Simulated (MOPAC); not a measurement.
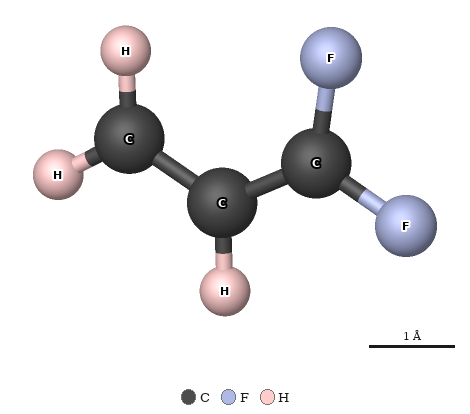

The input geometry (ball-and-stick view, seen at a tilt). Bond lengths as drawn: C–C 1.37 Å, C–F 1.33 Å and C–H 1.07 to 1.08 Å.

## Run report: C3H3F2, geometry relaxation

C3H3F2, multiplicity 2, SMILES C=C[C](F)F, computed with MNDO, ROHF (MOPAC 23.2.5).

The geometry comes from this level: GFN2-xTB.

The program's output:
```
MOPAC v23.2.5
MNDO CALCULATION RESULTS

 *  MNDO       - The MNDO Hamiltonian to be used
 *  DOUBLET    - SPIN STATE DEFINED AS A DOUBLET
 *  RHF        - RESTRICTED HARTREE-FOCK CALCULATION
 *  THREADS=1  - MULTI-THREADING NOT USED
 *  CYCLES=    - DO A MAXIMUM OF 200 STEPS
 *  GNORM      - EXIT WHEN GRADIENT NORM DROPS BELOW 0.200
 *  AUX        - OUTPUT AUXILIARY INFORMATION
MNDO GNORM=0.2 DOUBLET CYCLES=200 RHF AUX(PRECISION=9) THREADS=1
 optimise of C3H3F2

   ATOM   CHEMICAL          X               Y               Z
  NUMBER   SYMBOL      (ANGSTROMS)     (ANGSTROMS)     (ANGSTROMS)

     1       C          0.08271000  *   0.93692000  *   0.85675000  *
     2       C         -0.18412000  *  -0.30609000  *   0.34654000  *
     3       C          0.02911000  *  -0.66928000  *  -0.95604000  *
     4       F          0.51815000  *   0.12183000  *  -1.90544000  *
     5       F         -0.23248000  *  -1.87683000  *  -1.44533000  *
     6       H         -0.11007000  *   1.15985000  *   1.88855000  *
     7       H          0.48709000  *   1.71622000  *   0.23666000  *
     8       H         -0.59039000  *  -1.08262000  *   0.97830000  *

          CARTESIAN COORDINATES

    NO.       ATOM           X           Y           Z

     1         C          0.0827      0.9369      0.8568
     2         C         -0.1841     -0.3061      0.3465
     3         C          0.0291     -0.6693     -0.9560
     4         F          0.5181      0.1218     -1.9054
     5         F         -0.2325     -1.8768     -1.4453
     6         H         -0.1101      1.1599      1.8885
     7         H          0.4871      1.7162      0.2367
     8         H         -0.5904     -1.0826      0.9783

           Empirical Formula: C3 H3 F2  =     8 atoms

      MOLECULAR POINT GROUP   :   Cs

 DOUBLET STATE CALCULATION

      THERE ARE   14 DOUBLY FILLED LEVELS

      RHF CALCULATION, NO. OF DOUBLY OCCUPIED LEVELS = 14

                       NO. OF SINGLY OCCUPIED LEVELS =    1

          Geometry optimization using EF

          DIAGONAL MATRIX USED AS START HESSIAN
```

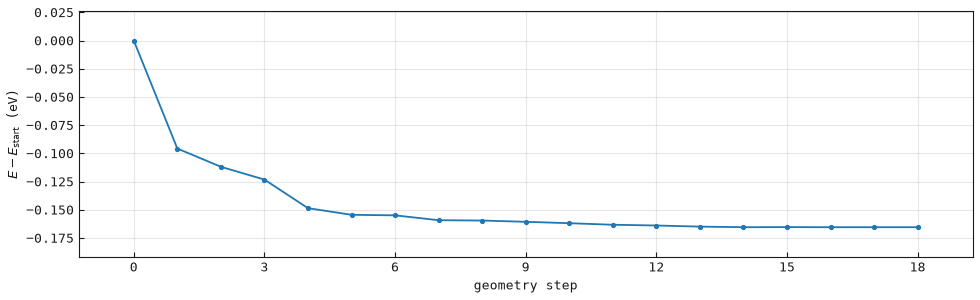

Progress of the relaxation, step by step (steps are counted from 0).

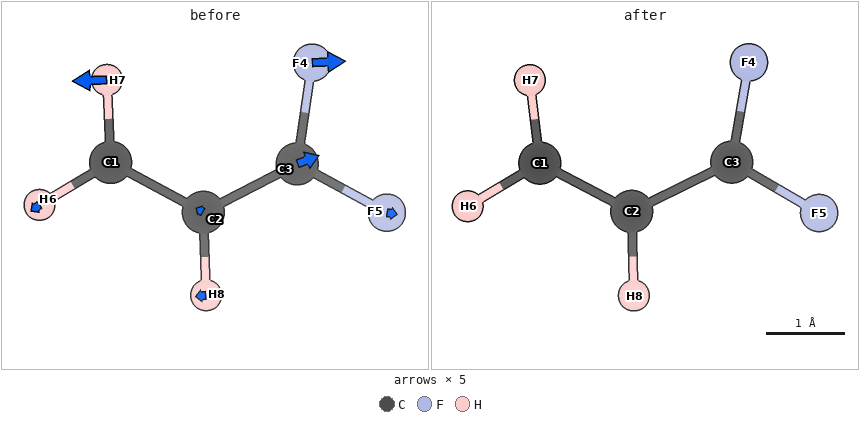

Before (left) and after (right) the relaxation, at one scale (ball-and-stick view, seen on its broad side). The blue arrows give the displacements, magnified 5 times. The largest move after the best rigid fit is that of H7, 0.093 Å. Largest moves by element: H 0.093 Å, F 0.090 Å, C 0.063 Å. Distances before and after: C2–C3 1.369 → 1.445 Å, C1–C2 1.370 → 1.351 Å, C1–H6 1.073 → 1.089 Å, C2–H8 1.080 → 1.096 Å. Among the angles that change: H6–C1–H7 118.1° → 113.8°, C2–C1–H7 121.1° → 124.8°. Over 18 geometry steps the energy falls by 0.165 eV. The largest force component goes from 3.6 to 0.0031 eV/Å. (Atoms are counted from 1 in the order of the input.)

```
 CYCLE:     1 TIME:   0.012 TIME LEFT:  2.00D  GRAD.:   110.531 HEAT: -65.80279
 CYCLE:     2 TIME:   0.027 TIME LEFT:  2.00D  GRAD.:    56.307 HEAT: -68.00995
 CYCLE:     3 TIME:   0.012 TIME LEFT:  2.00D  GRAD.:    60.482 HEAT: -68.38315
 CYCLE:     4 TIME:   0.008 TIME LEFT:  2.00D  GRAD.:    53.936 HEAT: -68.64464
 CYCLE:     5 TIME:   0.020 TIME LEFT:  2.00D  GRAD.:    22.088 HEAT: -69.22867
 CYCLE:     6 TIME:   0.016 TIME LEFT:  2.00D  GRAD.:    14.710 HEAT: -69.36455
 CYCLE:     7 TIME:   0.008 TIME LEFT:  2.00D  GRAD.:    23.580 HEAT: -69.37550
 CYCLE:     8 TIME:   0.012 TIME LEFT:  2.00D  GRAD.:    12.671 HEAT: -69.47530
 CYCLE:     9 TIME:   0.016 TIME LEFT:  2.00D  GRAD.:    12.999 HEAT: -69.48186
 CYCLE:    10 TIME:   0.012 TIME LEFT:  2.00D  GRAD.:    11.739 HEAT: -69.50746
 CYCLE:    11 TIME:   0.008 TIME LEFT:  2.00D  GRAD.:     7.278 HEAT: -69.53638
 CYCLE:    12 TIME:   0.008 TIME LEFT:  2.00D  GRAD.:     4.213 HEAT: -69.56796
 CYCLE:    13 TIME:   0.008 TIME LEFT:  2.00D  GRAD.:     4.315 HEAT: -69.58330
 CYCLE:    14 TIME:   0.008 TIME LEFT:  2.00D  GRAD.:     3.918 HEAT: -69.60604
 CYCLE:    15 TIME:   0.012 TIME LEFT:  2.00D  GRAD.:     1.427 HEAT: -69.61824
 CYCLE:    16 TIME:   0.008 TIME LEFT:  2.00D  GRAD.:     0.592 HEAT: -69.61577
 CYCLE:    17 TIME:   0.008 TIME LEFT:  2.00D  GRAD.:     0.294 HEAT: -69.61829
 CYCLE:    18 TIME:   0.008 TIME LEFT:  2.00D  GRAD.:     0.215 HEAT: -69.61834
 CYCLE:    19 TIME:   0.008 TIME LEFT:  2.00D  GRAD.:     0.184 HEAT: -69.61818

     GRADIENT =  0.18395 IS LESS THAN CUTOFF =  0.20000

 -------------------------------------------------------------------------------
 MNDO GNORM=0.2 DOUBLET CYCLES=200 RHF AUX(PRECISION=9) THREADS=1
 optimise of C3H3F2

     GEOMETRY OPTIMISED USING EIGENVECTOR FOLLOWING (EF).
     SCF FIELD WAS ACHIEVED

                              MNDO CALCULATION

          FINAL HEAT OF FORMATION =        -69.61810 KCAL/MOL =    -291.28211 KJ/MOL

          COSMO AREA              =        105.00 SQUARE ANGSTROMS
          COSMO VOLUME            =         88.44 CUBIC ANGSTROMS

          GRADIENT NORM           =          0.18395          =       0.06504 PER ATOM
          IONIZATION POTENTIAL    =          8.794443 EV          STATE:   1 DOUBLET A"
          HOMO (SOMO) LUMO (EV)   =      -11.316 ( -4.776)  0.727
          NO. OF FILLED LEVELS    =         14
          AND NO. OF OPEN LEVELS  =          1
          MOLECULAR WEIGHT        =         77.0535         POINT GROUP:  Cs

          MOLECULAR DIMENSIONS (Angstroms)

            Atom       Atom       Distance
            H     6    F     5     4.56426
            H     8    F     4     3.06067
            H     8    H     6     0.00660

          SCF CALCULATIONS        =         25

          WALL-CLOCK TIME         =      0.227 SECONDS
          COMPUTATION TIME        =      0.225 SECONDS

   ATOM   CHEMICAL          X               Y               Z
  NUMBER   SYMBOL      (ANGSTROMS)     (ANGSTROMS)     (ANGSTROMS)

     1       C          0.07554786  *   0.94177425  *   0.89454281  *
     2       C         -0.18364792  *  -0.27645919  *   0.37162874  *
     3       C          0.03537868  *  -0.67712590  *  -0.99958522  *
     4       F          0.51849493  *   0.08619408  *  -1.95546204  *
     5       F         -0.22860276  *  -1.88290607  *  -1.45519431  *
     6       H         -0.11728186  *   1.16107142  *   1.94395824  *
     7       H          0.48494336  *   1.78270388  *   0.33859936  *
     8       H         -0.59790782  *  -1.06118906  *   1.01420439  *

                             CARTESIAN COORDINATES

   1    C        0.075547857     0.941774254     0.894542806
   2    C       -0.183647919    -0.276459193     0.371628743
   3    C        0.035378685    -0.677125902    -0.999585217
   4    F        0.518494926     0.086194084    -1.955462037
   5    F       -0.228602761    -1.882906070    -1.455194312
   6    H       -0.117281864     1.161071422     1.943958238
   7    H        0.484943359     1.782703878     0.338599362
   8    H       -0.597907821    -1.061189061     1.014204393

           Empirical Formula: C3 H3 F2  =     8 atoms

      MOLECULAR POINT GROUP   :   Cs

                  EIGENVALUES
 -49.80328 -44.52055 -36.61028 -26.24834 -21.44192 -19.33595 -18.27907 -18.08226
 -16.01470 -15.92999 -15.78641 -15.06207 -13.63750 -11.31636  -4.77646   0.72678
   2.87395   3.49488   4.34095   4.65954   5.00688   5.31978   5.70366

              NET ATOMIC CHARGES AND DIPOLE CONTRIBUTIONS

  ATOM NO.   TYPE          CHARGE      No. of ELECS.   s-Pop       p-Pop
    1          C          -0.033447        4.0334     1.23281     2.80064
    2          C          -0.077079        4.0771     1.19133     2.88575
    3          C           0.229904        3.7701     1.16480     2.60529
    4          F          -0.154939        7.1549     1.87505     5.27989
    5          F          -0.154966        7.1550     1.87527     5.27970
    6          H           0.052408        0.9476     0.94759
    7          H           0.056956        0.9430     0.94304
    8          H           0.081162        0.9188     0.91884
 DIPOLE           X         Y         Z       TOTAL
 POINT-CHG.    -0.251     0.907     2.131     2.329
 HYBRID         0.001    -0.065    -0.084     0.106
 SUM           -0.250     0.842     2.046     2.227

          ATOMIC ORBITAL ELECTRON POPULATIONS

     Atom    s        px        py        pz
    1  C   1.23281   0.95203   0.91037   0.93824
    2  C   1.19133   1.06290   0.96421   0.85864
    3  C   1.16480   1.05940   0.71641   0.82949
    4  F   1.87505   1.84964   1.76766   1.66259
    5  F   1.87527   1.90394   1.47731   1.89846
    6  H   0.94759
    7  H   0.94304
    8  H   0.91884

 *                    *
 * JOB ENDED NORMALLY *
 *                    *

 TOTAL JOB TIME:             0.23 SECONDS

 == MOPAC DONE ==
```

Trajectory as extended XYZ (Å, eV, eV/Å), 13 of the 19 frames kept, from step=0 to step=18:
```
8
Properties=species:S:1:pos:R:3:forces:R:3 step=0 energy=-2.85348
C     0.0827    0.9369    0.8568   -0.1552  -0.5399  -0.1175
C    -0.1841   -0.3061    0.3465   -0.2574   0.9727   2.2697
C     0.0291   -0.6693   -0.9560    0.5678  -1.0125  -3.5591
F     0.5181    0.1218   -1.9054   -0.2671  -0.6675   0.2332
F    -0.2325   -1.8768   -1.4453    0.2130   0.6855   0.0314
H    -0.1101    1.1599    1.8885   -0.0342   0.2823   0.5139
H     0.4871    1.7162    0.2367    0.2044   0.6313  -0.0003
H    -0.5904   -1.0826    0.9783   -0.2712  -0.3520   0.6287
8
Properties=species:S:1:pos:R:3:forces:R:3 step=2 energy=-2.96537
C     0.0784    0.9295    0.8621    0.2179   1.1203   0.5093
C    -0.1887   -0.2845    0.3925   -0.1993  -1.3050  -0.8117
C     0.0332   -0.6789   -0.9857    0.2537   0.1000  -0.8901
F     0.5238    0.1217   -1.9254   -0.4264  -0.9125   0.5445
F    -0.2332   -1.8845   -1.4542    0.2002   0.6539   0.0368
H    -0.1110    1.1707    1.9064    0.0753   0.2265   0.0131
H     0.4906    1.7328    0.2424   -0.0942   0.0004   0.3690
H    -0.5977   -1.0922    1.0057   -0.0271   0.1165   0.2291
8
Properties=species:S:1:pos:R:3:forces:R:3 step=3 energy=-2.97671
C     0.0796    0.9504    0.8819   -0.2364  -1.4360  -0.8775
C    -0.1908   -0.3003    0.3795    0.1772   0.8242   0.4266
C     0.0346   -0.6744   -0.9932   -0.1309  -0.5305  -0.1164
F     0.5233    0.1123   -1.9318   -0.1678  -0.4189   0.1190
F    -0.2325   -1.8863   -1.4583    0.2269   0.7624   0.0523
H    -0.1102    1.1808    1.9153   -0.0199   0.2372   0.3964
H     0.4903    1.7399    0.2574   -0.0083   0.1848   0.2331
H    -0.6005   -1.0940    1.0292    0.1591   0.3768  -0.2335
8
Properties=species:S:1:pos:R:3:forces:R:3 step=4 energy=-3.00204
C     0.0783    0.9398    0.8723   -0.1647  -0.3898   0.1828
C    -0.1894   -0.2964    0.3783   -0.0104   0.2087   0.3990
C     0.0341   -0.6780   -0.9908    0.0232   0.1483   0.0912
F     0.5199    0.1056   -1.9288    0.0143  -0.0682  -0.1492
F    -0.2292   -1.8742   -1.4574   -0.0472  -0.3509  -0.2540
H    -0.1100    1.1852    1.9221    0.0758   0.0173  -0.2689
H     0.4896    1.7422    0.2643   -0.0080   0.1409   0.1670
H    -0.5988   -1.0883    1.0275    0.1169   0.2936  -0.1679
8
Properties=species:S:1:pos:R:3:forces:R:3 step=6 energy=-3.00841
C     0.0763    0.9379    0.8780   -0.0106  -0.1369  -0.0890
C    -0.1892   -0.2915    0.3864    0.1142   0.1077  -0.2900
C     0.0336   -0.6818   -0.9901    0.2239   0.5705  -0.1784
F     0.5203    0.1025   -1.9372   -0.1872  -0.3428   0.3166
F    -0.2283   -1.8752   -1.4618   -0.0692  -0.3459  -0.1551
H    -0.1083    1.1898    1.9152   -0.0280   0.0709   0.2092
H     0.4884    1.7469    0.2813    0.0229   0.1446   0.0492
H    -0.5964   -1.0771    1.0230   -0.0661  -0.0682   0.1375
8
Properties=species:S:1:pos:R:3:forces:R:3 step=8 energy=-3.01302
C     0.0754    0.9366    0.8844    0.1213   0.2243  -0.2449
C    -0.1873   -0.2878    0.3776   -0.0607  -0.0916   0.2396
C     0.0346   -0.6793   -0.9928   -0.0116  -0.0363  -0.0147
F     0.5185    0.0974   -1.9367    0.0321   0.0106  -0.1153
F    -0.2282   -1.8783   -1.4634   -0.0189  -0.0808  -0.0246
H    -0.1081    1.1941    1.9236   -0.0239  -0.0389   0.0749
H     0.4890    1.7582    0.2904   -0.0901  -0.1093   0.2018
H    -0.5969   -1.0737    1.0282    0.0517   0.1220  -0.1168
8
Properties=species:S:1:pos:R:3:forces:R:3 step=9 energy=-3.01413
C     0.0755    0.9386    0.8828    0.0279   0.0410   0.0095
C    -0.1879   -0.2898    0.3829    0.1451   0.2963  -0.2195
C     0.0347   -0.6789   -0.9938   -0.0492  -0.0790   0.1052
F     0.5186    0.0961   -1.9388    0.0265   0.0244  -0.0740
F    -0.2281   -1.8787   -1.4646   -0.0097  -0.0264   0.0075
H    -0.1085    1.1931    1.9269   -0.0028  -0.0574  -0.0649
H     0.4888    1.7610    0.2966   -0.0501  -0.0439   0.1015
H    -0.5960   -1.0693    1.0237   -0.0877  -0.1550   0.1349
8
Properties=species:S:1:pos:R:3:forces:R:3 step=10 energy=-3.01538
C     0.0757    0.9398    0.8837   -0.0204  -0.0613   0.0672
C    -0.1869   -0.2851    0.3815    0.0042  -0.1010  -0.1043
C     0.0342   -0.6814   -0.9939    0.0339   0.1107  -0.0039
F     0.5185    0.0960   -1.9400   -0.0355  -0.0875   0.0319
F    -0.2281   -1.8802   -1.4654   -0.0164  -0.0366   0.0224
H    -0.1087    1.1909    1.9254   -0.0308  -0.0349   0.0717
H     0.4874    1.7599    0.3060    0.0564   0.1646  -0.0642
H    -0.5965   -1.0706    1.0264    0.0086   0.0462  -0.0209
8
Properties=species:S:1:pos:R:3:forces:R:3 step=12 energy=-3.01742
C     0.0751    0.9399    0.8886    0.0431   0.0517  -0.0573
C    -0.1858   -0.2833    0.3767    0.0202   0.0555   0.0134
C     0.0347   -0.6793   -0.9960   -0.0269  -0.0463   0.0516
F     0.5180    0.0914   -1.9446    0.0348   0.0445  -0.0843
F    -0.2280   -1.8810   -1.4626   -0.0137  -0.0198   0.0255
H    -0.1104    1.1845    1.9330   -0.0265  -0.0572   0.0208
H     0.4875    1.7712    0.3172   -0.0229  -0.0220   0.0309
H    -0.5968   -1.0665    1.0218   -0.0081  -0.0065  -0.0006
8
Properties=species:S:1:pos:R:3:forces:R:3 step=14 energy=-3.01893
C     0.0754    0.9422    0.8945    0.0068  -0.0177  -0.0061
C    -0.1839   -0.2765    0.3715    0.0088   0.0290   0.0119
C     0.0349   -0.6772   -0.9995   -0.0039  -0.0159   0.0113
F     0.5184    0.0858   -1.9549    0.0125   0.0253  -0.0258
F    -0.2282   -1.8830   -1.4557   -0.0068  -0.0034   0.0056
H    -0.1158    1.1621    1.9441   -0.0097  -0.0062  -0.0023
H     0.4855    1.7839    0.3397   -0.0060  -0.0124  -0.0037
H    -0.5978   -1.0620    1.0133   -0.0017   0.0012   0.0090
8
Properties=species:S:1:pos:R:3:forces:R:3 step=15 energy=-3.01883
C     0.0754    0.9418    0.8945    0.0081   0.0090   0.0053
C    -0.1839   -0.2762    0.3716    0.0035  -0.0124  -0.0094
C     0.0350   -0.6771   -0.9998    0.0030   0.0010   0.0046
F     0.5186    0.0863   -1.9555   -0.0037  -0.0043   0.0008
F    -0.2284   -1.8832   -1.4550   -0.0017   0.0071  -0.0016
H    -0.1163    1.1609    1.9441   -0.0069   0.0001   0.0001
H     0.4853    1.7832    0.3393   -0.0029  -0.0051  -0.0012
H    -0.5978   -1.0617    1.0136    0.0007   0.0046   0.0015
8
Properties=species:S:1:pos:R:3:forces:R:3 step=16 energy=-3.01893
C     0.0755    0.9418    0.8945    0.0036  -0.0026   0.0018
C    -0.1839   -0.2764    0.3716    0.0043  -0.0023   0.0005
C     0.0351   -0.6771   -0.9996    0.0047   0.0018  -0.0030
F     0.5186    0.0862   -1.9554   -0.0032  -0.0021   0.0023
F    -0.2284   -1.8830   -1.4551   -0.0036   0.0008  -0.0012
H    -0.1165    1.1611    1.9440   -0.0059   0.0010   0.0003
H     0.4852    1.7828    0.3388   -0.0003   0.0009  -0.0015
H    -0.5979   -1.0616    1.0139    0.0004   0.0026   0.0007
8
Properties=species:S:1:pos:R:3:forces:R:3 step=18 energy=-3.01893
C     0.0755    0.9418    0.8945    0.0003  -0.0016  -0.0012
C    -0.1836   -0.2765    0.3716    0.0030   0.0018   0.0029
C     0.0354   -0.6771   -0.9996    0.0011  -0.0015   0.0004
F     0.5185    0.0862   -1.9555   -0.0002   0.0016  -0.0008
F    -0.2286   -1.8829   -1.4552   -0.0031  -0.0012  -0.0008
H    -0.1173    1.1611    1.9440   -0.0030   0.0014  -0.0005
H     0.4849    1.7827    0.3386    0.0012   0.0014   0.0007
H    -0.5979   -1.0612    1.0142    0.0007  -0.0021  -0.0007
```

The run was set up as follows.

The input (input.mop):
```
MNDO GNORM=0.2 DOUBLET CYCLES=200 RHF AUX(PRECISION=9) THREADS=1
optimise of C3H3F2

C 0.082710 1 0.936920 1 0.856750 1
C -0.184120 1 -0.306090 1 0.346540 1
C 0.029110 1 -0.669280 1 -0.956040 1
F 0.518150 1 0.121830 1 -1.905440 1
F -0.232480 1 -1.876830 1 -1.445330 1
H -0.110070 1 1.159850 1 1.888550 1
H 0.487090 1 1.716220 1 0.236660 1
H -0.590390 1 -1.082620 1 0.978300 1
```

Launched with:
```bash
mopac input.mop
```

Key numbers:

- outcome: converged
- heat of formation: −69.62 kcal/mol
- basis functions: 23
- largest force: 0.005 eV/Å
- dipole moment: 2.23 D
- hardware: 1 thread of Arm Neoverse N1, 90 GiB of memory available, shared host
- peak memory: 0.12 GiB

MOPAC's energies along a path are heats of formation.
